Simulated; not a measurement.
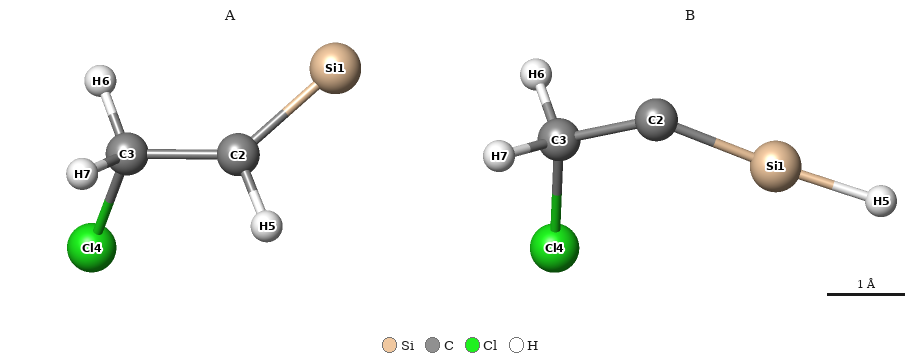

Two geometries of C2H3ClSi, drawn at one scale. One is the start of a relaxation, the other its converged end. A ball-and-stick model, seen from a free direction.

The calculation used an electronic-structure code, RKS PBE0-D4/def2-TZVP. Set-up: force threshold 0.005 eV/Å; at most 200 steps.

> Which of the two is the end point?

Structure A is the relaxed one. Over 29 accepted moves (30 points after the start) the energy falls by 234.5 kJ/mol. The largest force component goes from 2.3 to 0.0019 eV/Å. The line search rejected the trial step at point 22 of the run. H5 moves most after the best rigid fit: 2.08 Å. Largest moves by element: H 2.08 Å, Si 1.34 Å, C 0.82 Å, Cl 0.09 Å. Near-neighbour distances that change, for instance: C2–H5 3.146 → 1.100 Å, Si1–H5 1.452 → 2.337 Å, C3–Cl4 1.829 → 1.810 Å, Si1–C2 1.701 → 1.709 Å. New bonds form, among them: C2–H5 (3.15 → 1.10 Å). Bonds break, among them: Si1–H5 (1.45 → 2.34 Å). Bond angles that change, for instance: C2–C3–Cl4 117.6° → 112.1°, Si1–C2–C3 130.4° → 134.9°, C2–C3–H7 110.0° → 112.2°. Groups turn about C2–C3 by about 105°. The run took 2.8 min on 2 threads of Arm Neoverse N1, on a shared host.
